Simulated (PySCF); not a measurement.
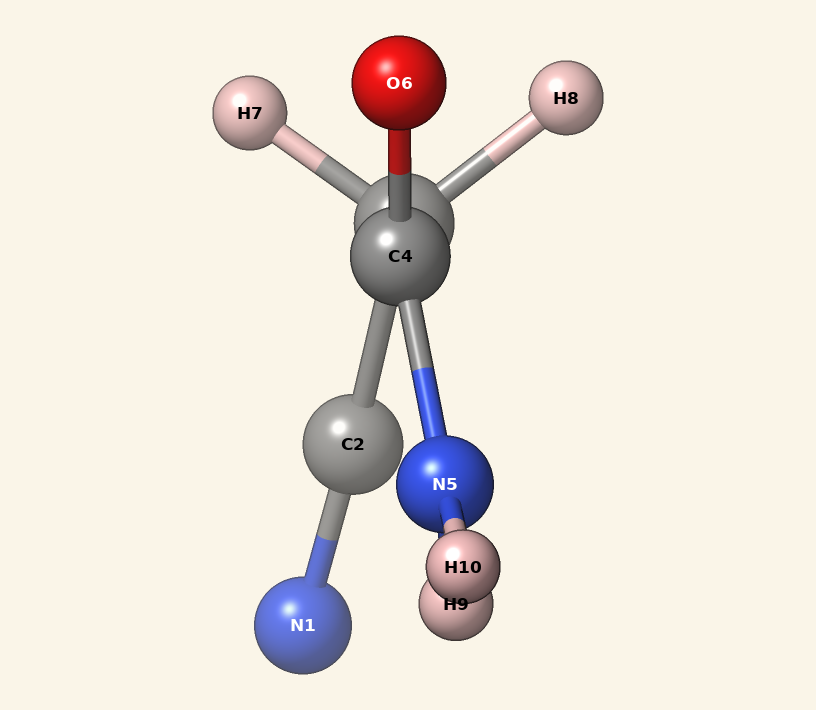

C3 lies behind C4. The molecule seen nearly along the C4–C3 bond, C4 in front. Atoms fade into the background with distance from the viewer. Geometry: a frame of a GFN2-xTB molecular-dynamics simulation, not a minimum.

### What is the torsion angle O6–C4–C3–C2? The sign is positive where the front bond must turn clockwise to cover the back bond.

−167°, antiperiplanar (anti).

Cost: the PBE0/pcSseg-1 NMR shielding run behind this (10 atoms in its input) took 19 s of wall time on one thread (processor not recorded).
